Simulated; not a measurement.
```sh
dft run in.yaml --threads 2 --pin off --events-out ev --progress --plain --max-ram 4352MiB
```

```yaml
crystal:
  periodic: [false, false, false]
  atoms:
    - {symbol: C, position_ang: [-0.478715, 1.417851, -0.393819]}
    - {symbol: S, position_ang: [0.661171, 0.336795, -0.442134]}
    - {symbol: C, position_ang: [0.457341, -1.281827, 0.338856]}
    - {symbol: S, position_ang: [1.505152, -2.376788, -0.077435]}
    - {symbol: H, position_ang: [-0.412880, 2.326011, -0.997255]}
    - {symbol: H, position_ang: [1.779768, 0.082753, -1.236575]}
    - {symbol: H, position_ang: [-0.395022, -1.291815, 1.018323]}
basis:
  gaussian: {orbitals: def2-TZVPP}
total_charge: 1
hamiltonian: {xc: pbe, dispersion: d4}
```

Work out the structure from the coordinates.

It has 7 atoms: 2 carbon, 3 hydrogen and 2 sulfur (C2H3S2(+)). The point group is C1. Coordination, clear cases only: 1 C bent; 1 C trigonal planar.

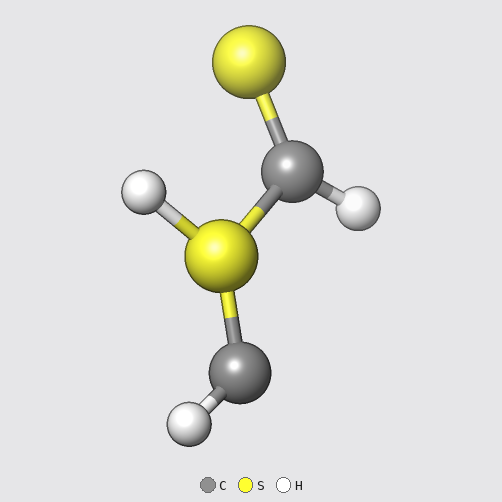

Cost: the PBE-D4/def2-TZVPP run behind this (7 atoms in its input) took 1.7 s of wall time on 2 threads of Arm Neoverse V2. The host was shared, and the program was a development build.
